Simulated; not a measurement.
TiRu$_{3}$O$_{8}$ (12 atoms in the cell), run with an electronic-structure code.

```
crystal:
  lattice:
    - [2.61884123, -2.6257225, 0.0]
    - [2.61884123, 2.6257225, 0.0]
    - [0.0, 0.0, 4.79187331]
  atoms:
    - { symbol: Ti, position: [0.0, 0.0, 0.5] }
    - { symbol: Ru, position: [0.0, 0.0, 0.0] }
    - { symbol: Ru, position: [0.5, 0.5, 0.2426335806] }
    - { symbol: Ru, position: [0.5, 0.5, 0.7573664194] }
    - { symbol: O, position: [0.7064298829, 0.7064298829, 0.0] }
    - { symbol: O, position: [0.6909722245, 0.6909722245, 0.5] }
    - { symbol: O, position: [0.8004493717, 0.1995506283, 0.2540696861] }
    - { symbol: O, position: [0.8004493717, 0.1995506283, 0.7459303139] }
    - { symbol: O, position: [0.2935701171, 0.2935701171, 0.0] }
    - { symbol: O, position: [0.3090277755, 0.3090277755, 0.5] }
    - { symbol: O, position: [0.1995506283, 0.8004493717, 0.2540696861] }
    - { symbol: O, position: [0.1995506283, 0.8004493717, 0.7459303139] }
basis:
  ecutwfc: 420
kpoints:
  mp_grid: { grid: [8, 8, 6] }
hamiltonian:
  xc: pbe
scf:
  occupations: { method: fermi_dirac, width: 0.15 }
  max_iter: 80
output:
  forces: true
  eigenvalues: true
  stress: true
```

Launched with:
```bash
dft run input.yaml --threads 4 --pin off --max-ram 8192MiB --backend cpu --events-out ev --progress --plain --runs-dir out
```

### How does the iteration go?

Converged, in 9 iterations. The residual falls at every step. From the first spectrum the program read the system as a metal and chose the Kerker preconditioner. The input holds a fault (a lattice far too small). The SCF closed all the same, which doesn't make the results meaningful for the real system.

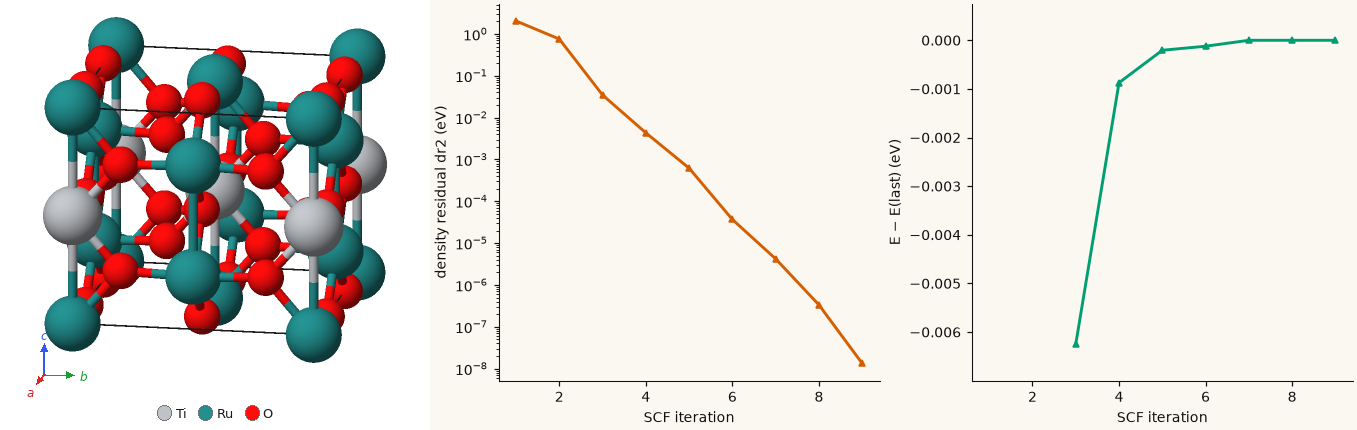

Beside the plot: the structure in its conventional cell.

SCF iterations of a calculation: density residual dr2, Harris–Foulkes energy less its last value. The starting density is a sum of atomic densities corrected by a trained network. The first two energies lie far off the scale and aren't drawn.

Run time: the run behind this (12 atoms in its input) needed 13 s (wall time) on 4 threads of Intel Xeon at 2.5 GHz (Skylake/Cascade Lake), with a peak memory of 0.64 GiB. The host was shared with other jobs. The program was a development build.
